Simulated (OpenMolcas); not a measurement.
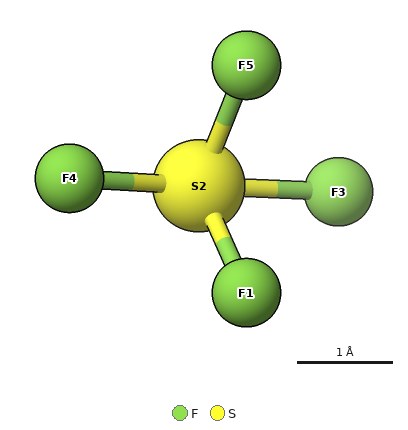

Figure 1. The structure as given in the input (ball-and-stick view, seen at a tilt; atoms are numbered from 1 in the order of the input). Bond lengths as drawn: F–S 1.55 to 1.65 Å.

# Run report: SF₄, excited-state calculation (part 1 of 2)

The run: excited-state calculation of SF₄. Method and program: CASSCF/ANO-RCC-VDZP, DKH2, PCM solvent water (OpenMolcas 26.06).

The geometry comes from this level: PBE0-D4/def2-TZVP.

The input
```
&GATEWAY
BASISSET
F.ANO-RCC-VDZP....
F1 -0.561200 -0.228000 1.172800 angstrom
F3 1.536700 -0.462000 0.491400 angstrom
F4 -1.440100 -0.077300 -0.858200 angstrom
F5 0.400600 1.124600 -0.563100 angstrom
End of Basis
BASISSET
S.ANO-RCC-VDZP....
S2 0.064000 -0.357400 -0.243000 angstrom
End of Basis
RICD
RF-INPUT
PCM-Model
Solvent=water
End of RF-Input
&SEWARD
RELATIVISTIC=R02E00
&RASSCF
FILEORB=$CurrDir/step2.RasOrb
SPIN=1
NACTEL=8 0 0
INACTIVE=22
RAS2=7
CIROOT=4 4 1
ORBLISTING=Nothing
ORBAPPEAR=Compact
RFROOT=1
```

Run on 1 thread of Arm Neoverse V2, 24 GiB of memory available, shared host.

Command:
```bash
export MOLCAS_MEM=1860
pymolcas step12.input > step12.log
```

Log
```
--- Start Module: gateway ---

                                              &GATEWAY

                       available to each process: 1.9 GB of memory, 1 thread

++    Symmetry information:
      ---------------------

                    Character Table for C1

                             E
                    a        1  x, y, xy, Rz, z, xz, Ry, yz, Rx, I
--

++    Basis set information:
      ----------------------

      Basis set label: F.ANO-RCC...3S2P1D.

      Electronic valence basis set:
      ------------------
      Associated Effective Charge   9.000000 au
      Associated Actual Charge      9.000000 au
      Nuclear Model: Point charge

      Shell  nPrim  nBasis  Cartesian Spherical Contaminant
         s      14       3        X
         p       9       2        X
         d       4       1                 X

      Basis set label: S.ANO-RCC...4S3P1D.

      Electronic valence basis set:
      ------------------
      Associated Effective Charge  16.000000 au
      Associated Actual Charge     16.000000 au
      Nuclear Model: Point charge

      Shell  nPrim  nBasis  Cartesian Spherical Contaminant
         s      17       4        X
         p      12       3        X
         d       5       1                 X
--

++    Molecular structure info:
      -------------------------

                    ************************************************
                    **** Cartesian Coordinates / bohr, angstrom ****
                    ************************************************

     Center  Label                x              y              z                     x              y              z
        1      F1              -1.060514      -0.430858       2.216271             -0.561200      -0.228000       1.172800
        2      F3               2.903942      -0.873053       0.928611              1.536700      -0.462000       0.491400
        3      F4              -2.721395      -0.146076      -1.621763             -1.440100      -0.077300      -0.858200
        4      F5               0.757024       2.125186      -1.064105              0.400600       1.124600      -0.563100
        5      S2               0.120942      -0.675388      -0.459203              0.064000      -0.357400      -0.243000

                    ***************************************
                    *    InterNuclear Distances / bohr    *
                    ***************************************

               1 F1            2 F3            3 F4            4 F5            5 S2
    1 F1       0.000000
    2 F3       4.191720        0.000000
    3 F4       4.191674        6.219109        0.000000
    4 F5       4.538466        4.191612        4.191540        0.000000
    5 S2       2.934927        3.116118        3.116183        2.934914        0.000000

                    *******************************************
                    *    InterNuclear Distances / angstrom    *
                    *******************************************

               1 F1            2 F3            3 F4            4 F5            5 S2
    1 F1       0.000000
    2 F3       2.218163        0.000000
    3 F4       2.218138        3.291011        0.000000
    4 F5       2.401653        2.218106        2.218068        0.000000
    5 S2       1.553097        1.648978        1.649013        1.553090        0.000000

                    **************************************
                    *    Valence Bond Angles / degree    *
                    **************************************
                          Atom centers                 Phi
                      1 F1       5 S2       4 F5       101.28
--

            Nuclear Potential Energy            298.71903887 au

--- Stop Module: gateway /rc=_RC_ALL_IS_WELL_ ---

--- Start Module: seward ---

                                              &SEWARD

                       available to each process: 1.9 GB of memory, 1 thread

               SEWARD will generate:
                  Multipole Moment integrals up to order  2
                  Kinetic Energy integrals
                  Nuclear Attraction integrals (point charge)
                  One-Electron Hamiltonian integrals
                  Velocity integrals
                  Relativistic Douglas-Kroll-Hess integrals:
                    - Parametrization         : EXP
                    - DKH order of Hamiltonian: 2
                    - DKH order of Properties : 0
                         - multipole moment operators
                         - electric potential operators
                         - contact operators
                  Reaction Field integrals (PCM)
                  Orbital angular momentum around (  0.0145  -0.0812  -0.0552 )
                  Velocity quadrupole around (  0.0145  -0.0812  -0.0552 )
                  Atomic mean-field integrals
                  RI decomposed two-electron repulsion integrals stored Cholesky style
                   - acCD auxiliary basis
                   - CD Threshold:   1.00E-04

                   Integrals are discarded if absolute value <: 1.00E-14
                   Integral cutoff threshold is set to       <: 1.00E-16

            Nuclear Potential Energy            298.71903887 au

      Basis set specifications :
      Symmetry species         a
      Basis functions           74

--- Stop Module: seward /rc=_RC_ALL_IS_WELL_ ---
--- Module seward spent 1 second ---

--- Start Module: rasscf ---

                                              &RASSCF

                       available to each process: 1.9 GB of memory, 1 thread

      Header of the ONEINT file:
      --------------------------

      OrdInt status: non-squared

      Cartesian coordinates in angstrom:
      -----------------------------------------------------
      No.  Label        X            Y            Z
      -----------------------------------------------------
       1   F1        -0.56120000  -0.22800000   1.17280000
       2   F3         1.53670000  -0.46200000   0.49140000
       3   F4        -1.44010000  -0.07730000  -0.85820000
       4   F5         0.40060000   1.12460000  -0.56310000
       5   S2         0.06400000  -0.35740000  -0.24300000
      -----------------------------------------------------
      Nuclear repulsion energy =  298.71903887

++    Wave function specifications:
      -----------------------------

      Number of closed shell electrons          44
      Number of electrons in active shells       8
      Max number of holes in RAS1 space          0
      Max nr of electrons in RAS3 space          0
      Number of inactive orbitals               22
      Number of active orbitals                  7
      Number of secondary orbitals              45
      Spin quantum number                      0.0
      State symmetry                             1
--

++    Orbital specifications:
      -----------------------

      Symmetry species                           1
                                                 a
      Frozen orbitals                            0
      Inactive orbitals                         22
      Active orbitals                            7
      RAS1 orbitals                              0
      RAS2 orbitals                              7
      RAS3 orbitals                              0
      Secondary orbitals                        45
      Deleted orbitals                           0
      Number of basis functions                 74
--

++    CI expansion specifications:
      ----------------------------

      Number of CSFs                           490
      Number of spin combinations              630
      Number of determinants                  1225
      Number of root(s) required                 4
      Root chosen for geometry opt.              4
      CI roots used                              1     2     3     4
      weights                                0.250 0.250 0.250 0.250
      highest root included in the CI            4
      max. size of the explicit Hamiltonian    200
--

++    Optimization specifications:
      ----------------------------

      RASSCF algorithm: LK RI/DF
      Maximum number of macro iterations       200
      Maximum number of SX iterations          100
      Threshold for RASSCF energy            1.000E-08
      Threshold for max MO rotation          1.000E-01
      Threshold for max BLB element          1.000E-04
      Level shift parameter                  5.000E-01
      Make Quasi-Newton update

      Polarizable Continuum Model (PCM) activated
      Solvent: water
      Version: Dielectric
      Average area for surface element on the cavity boundary: 0.4000 angstrom^2
      Minimum radius for added spheres: 0.2000 angstrom
      Calculation type: equilibrium

      Reaction field from state:            1
--

      The MO-coefficients are taken from the file:
      step2.RasOrb
      Title: RASSCF average (pseudo-natural) orbitals

      Total molecular charge    0.00

      ************************************************************************************************************************
      *                                            Wave function control section                                             *
      ************************************************************************************************************************

                                         RASSCF iterations: Energy and convergence statistics
                                         ----------------------------------------------------

          iter iter root      energy       change     param      element    value   shift minimum  type update hh:mm:ss
 Nr of preliminary CI iterations:   4
        1   1    7    0  -796.54641561    0.00E+00   4.91E-03   25  42 1 -4.52E-03*  0.23   0.00    SX    NO    0:00:00
        2   3    6    0  -796.54659914   -1.84E-04* -3.30E-03   24  33 1  2.46E-03*  0.23   0.00    SX    NO    0:00:00
        3   3    6    0  -796.54662900   -2.99E-05*  2.92E-03   13  53 1  1.19E-03*  0.23   0.00    SX    NO    0:00:00
        4   5    6    0  -796.54660110    2.79E-05*  2.70E-03   24  33 1  4.55E-04*  0.23   0.00    SX    NO    0:00:00
        5   4    6    0  -796.54659897    2.13E-06*  7.40E-03   21  34 1  3.41E-04*  0.23   0.17    QN   YES    0:00:00
        6   6    6    0  -796.54660428   -5.31E-06* -2.44E-03   13  53 1 -8.28E-04*  0.23   0.81    QN   YES    0:00:00
        7   5    6    0  -796.54660925   -4.97E-06*  3.64E-03   13  53 1  4.27E-04*  0.23   1.02    QN   YES    0:00:00
        8   5    5    0  -796.54661458   -5.33E-06*  2.32E-03   13  53 1  2.24E-04*  0.23   1.03    QN   YES    0:00:00
        9   5    5    0  -796.54662005   -5.47E-06*  6.44E-04   13  53 1  1.61E-04*  0.23   1.01    QN   YES    0:00:00
       10   3    5    0  -796.54662257   -2.52E-06* -3.80E-04   22  44 1 -1.05E-04*  0.23   1.01    QN   YES    0:00:00
       11   3    5    0  -796.54662367   -1.10E-06* -1.85E-04   21  28 1 -2.86E-05   0.23   1.00    QN   YES    0:00:00
       12   3    4    0  -796.54662402   -3.51E-07* -3.03E-04   22  44 1 -2.78E-05   0.23   1.01    QN   YES    0:00:00
       13   3    4    0  -796.54662407   -5.25E-08*  9.27E-05   22  44 1  3.49E-05   0.23   0.95    QN   YES    0:00:00
       14   3    4    0  -796.54662454   -4.71E-07*  7.14E-05   13  53 1  2.61E-05   0.23   1.00    QN   YES    0:00:00
       15   3    4    0  -796.54662455   -7.23E-09   4.13E-05   13  53 1  5.87E-06   0.23   1.01    QN   YES    0:00:00
      Convergence after 15 iterations
       16   1    4    0  -796.54662460   -4.61E-08*  4.13E-05   28  47 1  2.31E-06   0.23   1.01    QN   YES    0:00:00

      ************************************************************************************************************************
                                                      Wave function printout:
                       occupation of active orbitals, and spin coupling of open shells (u,d: Spin up or down)
      ************************************************************************************************************************

      Note: transformation to natural orbitals
      has been made, which may change the order of the CSFs.

      printout of CI-coefficients larger than  0.05 for root  1
      energy=    -796.782500
      conf/sym  1111111     Coeff  Weight
             1  2222000  -0.96120 0.92391
             2  222ud00   0.08549 0.00731
             4  222u0d0   0.11253 0.01266
             6  2220020   0.07641 0.00584
            10  2220002   0.06779 0.00459
            13  22u20d0  -0.05769 0.00333
            48  2u2d002   0.06939 0.00482
            51  u222d00  -0.10684 0.01142

      printout of CI-coefficients larger than  0.05 for root  2
      energy=    -796.524585
      conf/sym  1111111     Coeff  Weight
             7  222u00d   0.96744 0.93594
            23  22ud0ud  -0.12875 0.01658
            25  22uu0dd  -0.06930 0.00480
            59  u22200d  -0.08314 0.00691
            63  u22d0ud   0.05189 0.00269
            83  220u02d   0.06395 0.00409
           209  u2u2d0d  -0.06121 0.00375

      printout of CI-coefficients larger than  0.05 for root  3
      energy=    -796.446539
      conf/sym  1111111     Coeff  Weight
             7  222u00d  -0.08525 0.00727
             9  22200ud  -0.07708 0.00594
            25  22uu0dd  -0.05022 0.00252
            59  u22200d  -0.96260 0.92661
            61  u22ud0d  -0.08825 0.00779
            63  u22d0ud  -0.05564 0.00310
            65  u22u0dd  -0.12231 0.01496
           119  u2d20ud   0.05829 0.00340
           177  0222u0d   0.08438 0.00712

      printout of CI-coefficients larger than  0.05 for root  4
      energy=    -796.432874
      conf/sym  1111111     Coeff  Weight
             1  2222000   0.05998 0.00360
             2  222ud00   0.95780 0.91738
             3  2220200  -0.05273 0.00278
             4  222u0d0  -0.07460 0.00557
             6  2220020  -0.06184 0.00382
            12  22ud200  -0.05192 0.00270
            14  22udud0  -0.08831 0.00780
            15  22uudd0   0.07984 0.00638
            32  2u2d200  -0.07394 0.00547
            51  u222d00   0.06267 0.00393
            53  u2220d0   0.05546 0.00308
            54  u22dud0   0.05940 0.00353
            55  u22udd0  -0.05810 0.00338
            75  220ud20  -0.06050 0.00366
           206  u2u2dd0   0.05410 0.00293

      Natural orbitals and occupation numbers for root  1
      sym 1:   1.978673   1.995945   1.990242   1.953086   0.012721   0.038312   0.031021

      Natural orbitals and occupation numbers for root  2
      sym 1:   1.989439   1.986353   1.948388   1.009339   0.013504   0.052977   1.000000

      Natural orbitals and occupation numbers for root  3
      sym 1:   1.009874   1.995060   1.988261   1.965701   0.006569   0.034535   1.000000
```

Cost: the OpenMolcas run behind this (5 atoms in its input) took 19 s on one thread of Arm Neoverse V2. The machine was shared, so the time is rough.
